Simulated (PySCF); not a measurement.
C$_{4}$H$_{8}$N$_{2}$Si (SMILES Cc1cncn1[SiH3])

The calculation's input:

```
{"job": {"kind": "nmr", "xc": "PBE0", "basis": "pcSseg-1"}, "charge": 0, "multiplicity": 1}
C     -1.106106    -1.439523     0.331440
C     -0.819342     0.002589     0.128066
C     -1.640700     1.088864     0.138216
N     -0.921957     2.226153    -0.100460
C      0.300875     1.833368    -0.250519
N      0.452872     0.478796    -0.125327
Si     1.938629    -0.433494    -0.259913
H     -2.168190    -1.576155     0.517478
H     -0.547627    -1.828620     1.182900
H     -0.827720    -2.017327    -0.550000
H     -2.698977     1.131763     0.301023
H      1.130260     2.480380    -0.453046
H      2.964662     0.566859    -0.529988
H      1.782503    -1.381593    -1.363195
H      2.156404    -1.124070     1.011411
```

Launched as:

```sh
OMP_NUM_THREADS=1 python probes_run.py task.json out
```

Geometry: GFN2-xTB.

The calculation used PBE0/pcSseg-1, SCF density, gas phase, non-relativistic (PySCF).

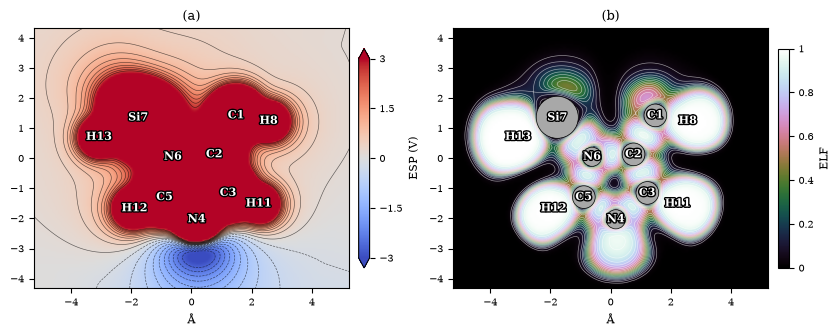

Figure 1. (a) electrostatic potential; (b) ELF on the plane of atoms C2, C1 and H8. Grey discs cover the atomic cores in the ELF map.

> What does the map show?

The plane passes through C, N, Si and H nuclei. C–N (1.29 Å): the ELF peaks at about 0.90 between the atoms (localised, covalent bonding). C–C (1.36 Å): the ELF peaks at about 0.95 between the atoms: a covalent bond. Si–N (1.75 Å): the ELF peaks at about 0.95 between the atoms: a polar covalent bond. C–H (1.07 Å): the ELF climbs to about 1 towards the hydrogen, as it does in any bond to H; a covalent bond by its length. C–N (1.37 Å): the ELF peaks at about 0.90 between the atoms; localised, covalent bonding. The ELF also peaks beside N4, away from the bonds: lone-pair regions. In this plane, outside the dense part of the molecule, the potential is most negative (−3.2 V) near N4.

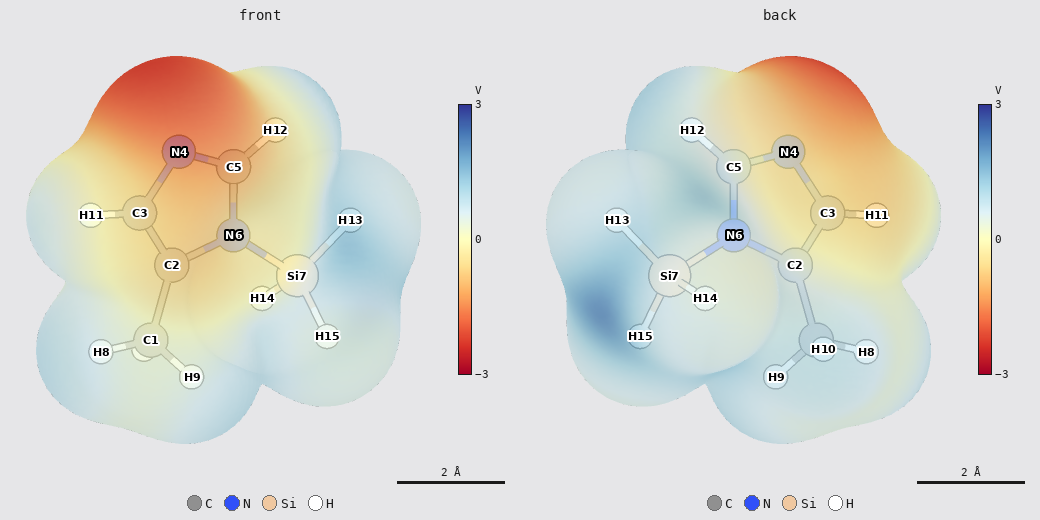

Figure 2. The molecular electrostatic potential painted on the density surface at 0.002 e/bohr³, seen from the front and from behind; the colour scale runs from red (negative) to blue (positive).

> Where is the surface potential most negative and most positive?

The most negative region (about −2.3 V, or −53 kcal/mol for a unit charge) lies over N4, the most positive (about +2.0 V, or +46 kcal/mol for a unit charge) over Si7. N4 is a likely acceptor of a hydrogen bond.

> What dipole moment does the calculation give?

Its dipole moment is 3.85 D.

The PBE0/pcSseg-1 NMR shielding run behind this (15 atoms in its input) took 39 s of wall time on one thread of Intel Xeon at 2.7 GHz, with a peak memory of 0.75 GiB. The host was shared, so the time is rough.
